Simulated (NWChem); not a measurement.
**Run report: CuBCl$_{2}$F$_{2}$, single-point calculation**

System: CuBCl$_{2}$F$_{2}$.
Method: r2SCAN/3-21G, RKS (NWChem 7.3.0).

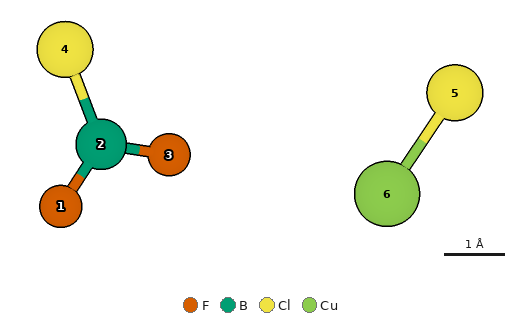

**Figure 1.** The structure (ball-and-stick view, seen at a tilt; atoms are numbered from 1 in the order of the input). Sticks mark near contacts. Bond lengths as drawn: B–Cl 1.74 Å, B–F 1.31 Å and Cl–Cu 2.08 Å.

Summary

- outcome: converged
- total energy: −2771.416002 hartree
- hardware: 1 thread of Intel Xeon (Emerald Rapids), 16 GiB of memory available, shared host
- wall time: 47 s
- peak memory: 0.12 GiB

The input
```
START run
memory stack 880 mb heap 220 mb global 1100 mb
charge 0

GEOMETRY units angstrom noautosym nocenter noautoz
  F    -0.187570   -1.239250   -0.541220
  B    -0.080970   -0.026250   -0.056920
  F    -1.025480    0.845150   -0.312620
  Cl    1.294020    0.420350    0.910780
  Cl   -1.928750    5.278270   -2.319550
  Cu   -2.348450    3.314430   -2.845830
END

BASIS spherical bse
  * library 3-21G
END

DFT
  xc r2scan
  grid fine
  convergence energy 1e-08
  maxiter 100
  mulliken
  print low
END

TASK dft energy
```

Launched with:
```bash
nwchem run.nw > run.out
```

Log
```
Northwest Computational Chemistry Package (NWChem) 7.3.0
             --------------------------------------------------------

           Job information
           ---------------

    nwchem branch   = 7.3.0
    use scalapack   = T
    input           = run.nw
    prefix          = run.
    data base       = ./run.db
    status          = startup
    nproc           =        1

           Memory information
           ------------------

    heap     =     28835838 doubles =      220.0 Mbytes
    stack    =    115343355 doubles =      880.0 Mbytes
    global   =    144179200 doubles =     1100.0 Mbytes (distinct from heap & stack)
    total    =    288358393 doubles =     2200.0 Mbytes
    verify   = yes
    hardfail = no

           Directory information
           ---------------------

  0 permanent = .
  0 scratch   = .

                                NWChem Input Module
                                -------------------

 Scaling coordinates for geometry "geometry" by  1.889725989
 (inverse scale =  0.529177249)

                             Geometry "geometry" -> ""
                             -------------------------

 Output coordinates in angstroms (scale by  1.889725989 to convert to a.u.)

  No.       Tag          Charge          X              Y              Z
 ---- ---------------- ---------- -------------- -------------- --------------
    1 F                    9.0000    -0.18757000    -1.23925000    -0.54122000
    2 B                    5.0000    -0.08097000    -0.02625000    -0.05692000
    3 F                    9.0000    -1.02548000     0.84515000    -0.31262000
    4 Cl                  17.0000     1.29402000     0.42035000     0.91078000
    5 Cl                  17.0000    -1.92875000     5.27827000    -2.31955000
    6 Cu                  29.0000    -2.34845000     3.31443000    -2.84583000

      Atomic Mass
      -----------

      F                 18.998400
      B                 11.009310
      Cl                34.968850
      Cu                62.929800

 Effective nuclear repulsion energy (a.u.)     446.8953766942

            Nuclear Dipole moment (a.u.)
            ----------------------------
        X                 Y               Z
 ---------------- ---------------- ----------------
  -170.4868457035   357.7569904184  -216.2740749273

            XYZ format geometry
            -------------------
     6
 geometry
 F                    -0.18757000    -1.23925000    -0.54122000
 B                    -0.08097000    -0.02625000    -0.05692000
 F                    -1.02548000     0.84515000    -0.31262000
 Cl                    1.29402000     0.42035000     0.91078000
 Cl                   -1.92875000     5.27827000    -2.31955000
 Cu                   -2.34845000     3.31443000    -2.84583000

 ==============================================================================
                                internuclear distances
 ------------------------------------------------------------------------------
       center one      |      center two      | atomic units |  angstroms
 ------------------------------------------------------------------------------
    2 B                |   1 F                |     2.47639  |     1.31045
    3 F                |   2 B                |     2.47606  |     1.31027
    4 Cl               |   2 B                |     3.28752  |     1.73968
    6 Cu               |   5 Cl               |     3.92308  |     2.07600
 ------------------------------------------------------------------------------
                         number of included internuclear distances:          4
 ==============================================================================

 ==============================================================================
                                 internuclear angles
 ------------------------------------------------------------------------------
        center 1       |       center 2       |       center 3       |  degrees
 ------------------------------------------------------------------------------
    1 F                |   2 B                |   3 F                |   119.00
    1 F                |   2 B                |   4 Cl               |   120.50
    3 F                |   2 B                |   4 Cl               |   120.50
 ------------------------------------------------------------------------------
                            number of included internuclear angles:          3
 ==============================================================================

 Summary of "ao basis" -> "" (spherical)
 ------------------------------------------------------------------------------
       Tag                 Description            Shells   Functions and Types
 ---------------- ------------------------------  ------  ---------------------
 *                           3-21G                    on all atoms

                                 NWChem DFT Module
                                 -----------------

                      Basis "ao basis" -> "ao basis" (spherical)
                      -----
  [basis functions not shown]

 Summary of "ao basis" -> "ao basis" (spherical)
 ------------------------------------------------------------------------------
       Tag                 Description            Shells   Functions and Types
 ---------------- ------------------------------  ------  ---------------------
 F                           3-21G                   5        9   3s2p
 B                           3-21G                   5        9   3s2p
 Cl                          3-21G                   7       13   4s3p
 Cu                          3-21G                  11       27   5s4p2d

  Caching 1-el integrals
   Time after variat. SCF:      0.3

     ---------------------------------------------
      Total Density - Mulliken Population Analysis
     ---------------------------------------------

    Atom       Charge   Shell Charges
 -----------   ------   -------------------------------------------------------
    1 F    9     9.48   1.98  0.45  2.58  1.49  2.97
    2 B    5     3.64   1.99  0.37  0.72  0.25  0.31
    3 F    9     9.48   1.98  0.45  2.58  1.50  2.97
    4 Cl  17    17.38   2.00  1.96  5.91  1.14  3.12  0.84  2.41
    5 Cl  17    17.54   2.00  1.96  5.91  1.14  3.13  0.86  2.55
    6 Cu  29    28.48   2.00  2.00  6.00  1.99  5.96  0.37  0.15  0.08  0.01  4.95  4.97
   Time prior to 1st pass:      0.3

           Memory utilization after 1st SCF pass:
           Heap Space remaining (MW):        0.00                 452
          Stack Space remaining (MW):      115.34           115342748

   convergence    iter        energy       DeltaE   RMS-Dens  Diis-err    time
 ---------------- ----- ----------------- --------- --------- ---------  ------
 d= 0,ls=0.0,diis     1  -2771.1075374537 -3.22D+03  1.34D-01  2.56D+00     1.0
 d= 0,ls=0.0,diis     2  -2735.2867890855  3.58D+01  1.31D-01  5.73D+01     1.6
 d= 0,ls=0.0,diis     3  -2771.0869914427 -3.58D+01  9.68D-03  3.47D+00     2.3
 d= 0,ls=0.0,diis     4  -2771.3230154496 -2.36D-01  1.43D-02  8.46D-01     2.9
 d= 0,ls=0.5,diis     5  -2771.3704921133 -4.75D-02  3.35D-03  3.43D-01     3.5
  Resetting Diis
 d= 0,ls=0.5,diis     6  -2771.4058206875 -3.53D-02  1.43D-03  4.78D-02     4.2
 d= 0,ls=0.5,diis     7  -2771.4126506573 -6.83D-03  1.36D-03  9.54D-03     4.9
 d= 0,ls=0.5,diis     8  -2771.4149289231 -2.28D-03  5.93D-04  9.15D-03     5.6
 d= 0,ls=0.5,diis     9  -2771.4156382709 -7.09D-04  4.37D-04  3.02D-03     6.3
 d= 0,ls=0.5,diis    10  -2771.4159057324 -2.67D-04  2.04D-04  6.66D-04     7.0
 d= 0,ls=0.5,diis    11  -2771.4159718602 -6.61D-05  1.03D-04  3.02D-05     7.7
 d= 0,ls=0.5,diis    12  -2771.4159856209 -1.38D-05  6.52D-05  1.83D-05     8.4
 d= 0,ls=0.5,diis    13  -2771.4159910440 -5.42D-06  4.31D-05  1.88D-05     9.1
 d= 0,ls=0.5,diis    14  -2771.4159942536 -3.21D-06  3.02D-05  1.24D-05     9.8
 d= 0,ls=0.5,diis    15  -2771.4159961664 -1.91D-06  2.24D-05  8.90D-06    10.5
 d= 0,ls=0.5,diis    16  -2771.4159974817 -1.32D-06  1.75D-05  4.97D-06    11.2
 d= 0,ls=0.5,diis    17  -2771.4159981981 -7.16D-07  1.38D-05  4.97D-06    11.9
 d= 0,ls=0.5,diis    18  -2771.4159987869 -5.89D-07  1.12D-05  3.27D-06    12.6
 d= 0,ls=0.5,diis    19  -2771.4159992131 -4.26D-07  9.68D-06  2.15D-06    13.3
 d= 0,ls=0.5,diis    20  -2771.4159995112 -2.98D-07  8.71D-06  1.86D-06    14.0
 d= 0,ls=0.5,diis    21  -2771.4159997605 -2.49D-07  7.93D-06  1.55D-06    14.7
 d= 0,ls=0.5,diis    22  -2771.4159999491 -1.89D-07  7.37D-06  1.53D-06    15.4
 d= 0,ls=0.5,diis    23  -2771.4160001280 -1.79D-07  7.00D-06  1.30D-06    16.1
 d= 0,ls=0.5,diis    24  -2771.4160002838 -1.56D-07  6.69D-06  1.11D-06    16.8
 d= 0,ls=0.5,diis    25  -2771.4160004354 -1.52D-07  6.32D-06  8.00D-07    17.5
 d= 0,ls=0.5,diis    26  -2771.4160005611 -1.26D-07  6.13D-06  7.55D-07    18.2
 d= 0,ls=0.5,diis    27  -2771.4160006778 -1.17D-07  5.96D-06  7.08D-07    18.9
 d= 0,ls=0.5,diis    28  -2771.4160007930 -1.15D-07  5.70D-06  5.86D-07    19.6
 d= 0,ls=0.5,diis    29  -2771.4160008873 -9.43D-08  5.55D-06  6.57D-07    20.3
 d= 0,ls=0.5,diis    30  -2771.4160009561 -6.88D-08  5.14D-06  9.00D-07    21.0
 d= 0,ls=0.5,diis    31  -2771.4160010316 -7.55D-08  4.94D-06  9.23D-07    21.7
 d= 0,ls=0.5,diis    32  -2771.4160011059 -7.43D-08  4.75D-06  8.84D-07    22.4
 d= 0,ls=0.5,diis    33  -2771.4160011824 -7.65D-08  4.62D-06  7.63D-07    23.1
 d= 0,ls=0.5,diis    34  -2771.4160012535 -7.11D-08  4.38D-06  6.23D-07    23.8
 d= 0,ls=0.5,diis    35  -2771.4160013174 -6.40D-08  4.29D-06  5.78D-07    24.5
 d= 0,ls=0.5,diis    36  -2771.4160013705 -5.31D-08  4.10D-06  6.20D-07    25.2
 d= 0,ls=0.5,diis    37  -2771.4160014235 -5.30D-08  4.04D-06  6.12D-07    25.9
 d= 0,ls=0.5,diis    38  -2771.4160014802 -5.67D-08  3.93D-06  5.00D-07    26.6
 d= 0,ls=0.5,diis    39  -2771.4160015360 -5.58D-08  3.79D-06  3.88D-07    27.3
 d= 0,ls=0.5,diis    40  -2771.4160015869 -5.09D-08  3.61D-06  3.34D-07    28.0
 d= 0,ls=0.5,diis    41  -2771.4160016175 -3.05D-08  3.49D-06  4.96D-07    28.7
 d= 0,ls=0.5,diis    42  -2771.4160016535 -3.60D-08  3.32D-06  5.33D-07    29.4
 d= 0,ls=0.5,diis    43  -2771.4160016873 -3.39D-08  3.17D-06  5.24D-07    30.1
 d= 0,ls=0.5,diis    44  -2771.4160017180 -3.07D-08  2.97D-06  5.07D-07    30.8
 d= 0,ls=0.5,diis    45  -2771.4160017487 -3.07D-08  2.89D-06  4.81D-07    31.5
 d= 0,ls=0.5,diis    46  -2771.4160017804 -3.17D-08  2.81D-06  4.36D-07    32.2
 d= 0,ls=0.5,diis    47  -2771.4160018110 -3.06D-08  2.85D-06  3.93D-07    32.9
 d= 0,ls=0.5,diis    48  -2771.4160018440 -3.30D-08  2.64D-06  3.09D-07    33.6
 d= 0,ls=0.5,diis    49  -2771.4160018686 -2.46D-08  2.63D-06  3.07D-07    34.3
 d= 0,ls=0.5,diis    50  -2771.4160018990 -3.04D-08  3.21D-06  2.20D-07    35.0
 d= 0,ls=0.5,diis    51  -2771.4160019387 -3.97D-08  2.97D-06  8.81D-08    35.7
 d= 0,ls=0.5,diis    52  -2771.4160019694 -3.07D-08  2.72D-06  7.41D-08    36.4
 d= 0,ls=0.5,diis    53  -2771.4160019930 -2.36D-08  2.58D-06  8.67D-08    37.1
 d= 0,ls=0.5,diis    54  -2771.4160020129 -1.99D-08  2.40D-06  1.16D-07    37.8
 d= 0,ls=0.5,diis    55  -2771.4160020290 -1.61D-08  2.18D-06  1.58D-07    38.5
 d= 0,ls=0.5,diis    56  -2771.4160020421 -1.31D-08  2.09D-06  1.96D-07    39.2
 d= 0,ls=0.5,diis    57  -2771.4160020557 -1.35D-08  2.11D-06  2.27D-07    39.8
 d= 0,ls=0.5,diis    58  -2771.4160020712 -1.55D-08  1.89D-06  2.31D-07    40.5
 d= 0,ls=0.5,diis    59  -2771.4160020839 -1.28D-08  1.80D-06  2.32D-07    41.2
 d= 0,ls=0.5,diis    60  -2771.4160020987 -1.47D-08  1.73D-06  1.84D-07    41.9
 d= 0,ls=0.5,diis    61  -2771.4160021115 -1.28D-08  1.76D-06  1.51D-07    42.6
 d= 0,ls=0.5,diis    62  -2771.4160021252 -1.37D-08  2.24D-06  1.35D-07    43.3
 d= 0,ls=0.5,diis    63  -2771.4160021465 -2.14D-08  2.45D-06  5.65D-08    44.0
 d= 0,ls=0.5,diis    64  -2771.4160021667 -2.02D-08  2.28D-06  3.59D-08    44.7
 d= 0,ls=0.5,diis    65  -2771.4160021835 -1.67D-08  1.85D-06  4.20D-08    45.4
 d= 0,ls=0.5,diis    66  -2771.4160021932 -9.67D-09  2.39D-06  5.76D-08    46.1

         Total DFT energy =    -2771.416002211615
      One electron energy =    -4744.867135375663
           Coulomb energy =     1674.864545230149
    Exchange-Corr. energy =     -148.308788760299
 Nuclear repulsion energy =      446.895376694197

 Numeric. integr. density =       86.000152904789

     Total iterative time =     46.5s

     ---------------------------------------------
      Total Density - Mulliken Population Analysis
     ---------------------------------------------

    Atom       Charge   Shell Charges
 -----------   ------   -------------------------------------------------------
    1 F    9     9.23   1.98  0.45  2.48  1.52  2.79
    2 B    5     4.33   1.98  0.44  1.25  0.16  0.49
    3 F    9     9.23   1.98  0.45  2.48  1.52  2.79
    4 Cl  17    17.19   2.00  1.95  5.90  1.15  3.11  0.88  2.20
    5 Cl  17    17.37   2.00  1.95  5.90  1.13  3.05  0.87  2.47
    6 Cu  29    28.65   2.00  2.00  6.00  1.99  5.96  0.89  0.21  0.35  0.07  4.58  4.61

     -------------------------------------------
      Total Density - Lowdin Population Analysis
     -------------------------------------------

    Atom       Charge   Shell Charges
 -----------   ------   -------------------------------------------------------
    1 F    9     9.03   1.98  0.61  2.46  1.14  2.83
    2 B    5     4.93   1.97  0.42  1.24  0.35  0.95
    3 F    9     9.02   1.98  0.61  2.46  1.14  2.83
    4 Cl  17    17.00   2.00  1.95  5.84  1.01  2.97  0.81  2.42
    5 Cl  17    17.19   2.00  1.95  5.84  1.02  2.94  0.83  2.61
    6 Cu  29    28.83   2.00  2.00  5.99  1.98  5.91  0.70  0.38  0.45  0.21  4.57  4.64

 Task  times  cpu:       46.8s     wall:       46.8s
 Total times  cpu:       46.8s     wall:       46.8s
```

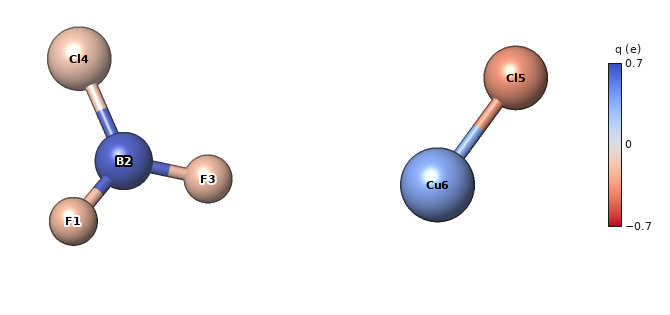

**Figure 2.** Mulliken charges, as the colour of each atom (ball-and-stick view, seen at a tilt; atoms are numbered from 1 in the order of the input). By element: F −0.23, B +0.67, Cl −0.37 to −0.19 and Cu +0.35 e.
